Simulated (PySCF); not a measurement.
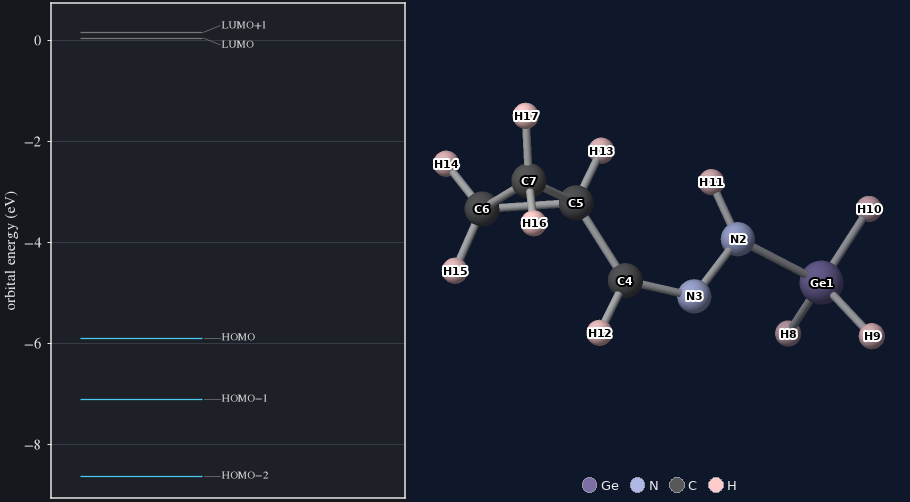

C₄H₁₀GeN₂, SMILES [GeH3][NH]/N=C\C1CC1, singlet. Kohn-Sham orbital energies near the frontier, B3LYP/def2-SVPD in PySCF, at a GFN2-xTB geometry (no frequency check), isolated molecule; empty levels in grey, levels within 0.03 eV side by side.

**Where do the frontier orbitals lie?**

HOMO at −5.89 eV, LUMO at 0.03 eV, 5.92 eV apart.

**How far below the HOMO does the next level lie?**

1.21 eV.

**List the levels with the atoms that carry most of them (a dash for levels above zero or within 0.03 eV of another, where shares mean little).**

```tsv
orbital	energy (eV)	Löwdin shares
LUMO+1	0.15	–
LUMO	0.03	–
HOMO	−5.89	N2 37 %, C4 20 %, N3 18 %
HOMO−1	−7.11	N3 56 %, N2 12 %, C4 11 %
HOMO−2	−8.63	C5 23 %, C7 14 %, C6 11 %
```

Caveats: the tight-binding geometry is rougher than a DFT one and adds to the error; one conformer of a flexible molecule; empty levels above zero depend strongly on the basis.

Time and hardware: the TDDFT B3LYP/def2-SVPD run behind this (17 atoms in its input) needed 34 s of wall time on one thread of Intel Xeon 6975P-C, with a peak memory of 0.96 GiB. The host was shared, so the time is rough.
